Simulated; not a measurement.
Below: the intrinsic-atomic-orbital charge (valence less population) of Ti5Nb3C8 (random rock-salt alloy of NbC and TiC), space group P1.

Level of theory: Kohn-Sham DFT, LDA, PAW (set soft_2), plane waves. Settings: cutoff 420 eV, 2×2×2 k-mesh, Gaussian occupations, smearing width 0.025 eV. The host structure and its lattice constant were typed by rule, without a check against the phase diagram.

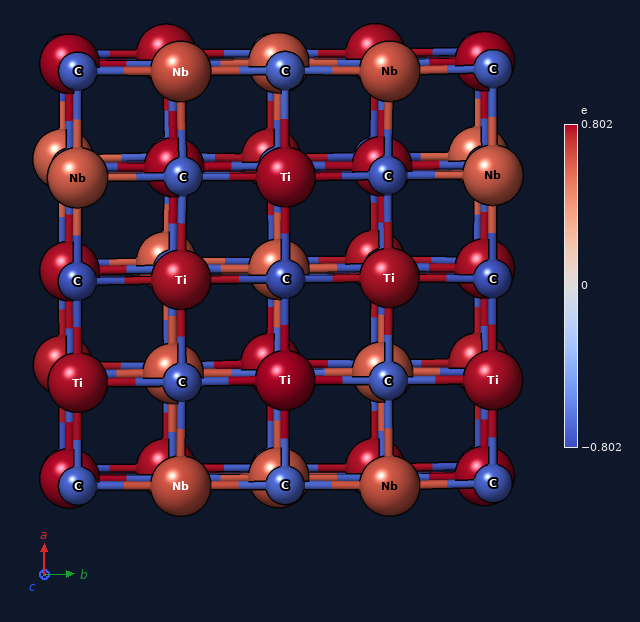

Atoms coloured by intrinsic-atomic-orbital charge (valence less population). Drawn is a slice 4 Å thick, seen along the normal of the ab plane.

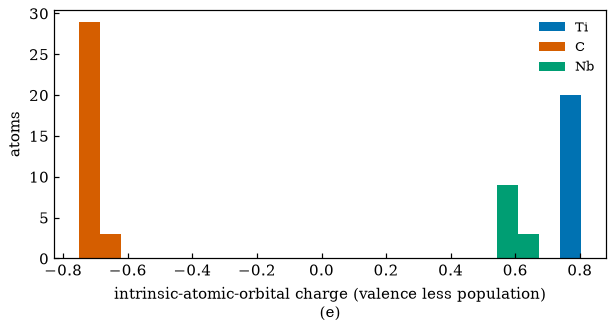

Intrinsic-atomic-orbital charge (valence less population) as a stacked histogram.

Describe the result.

Electrons move towards the most electronegative element, C, which turns negative. Of the intrinsic-atomic-orbital charge (valence less population) by atom, the largest in size is 0.802 e, on Ti21; means by element: Ti 0.779, C -0.709, Nb 0.594.

Wall times in the study that this comes from, which may hold more runs than are used here (LDA, Ti5Nb3C8, 64 atoms, k-mesh 2×2×2, cutoff 420 eV), all on 4 threads of Arm Neoverse N1, shared host:

| run | wall time |
| --- | --- |
| cell relaxation | 16 min |
| SCF and DOS | 2.7 min |

[Hosts, paths, dates, database ids (printed as entryN), source tags and the programs' standing remarks are cut or masked in the printed files.]
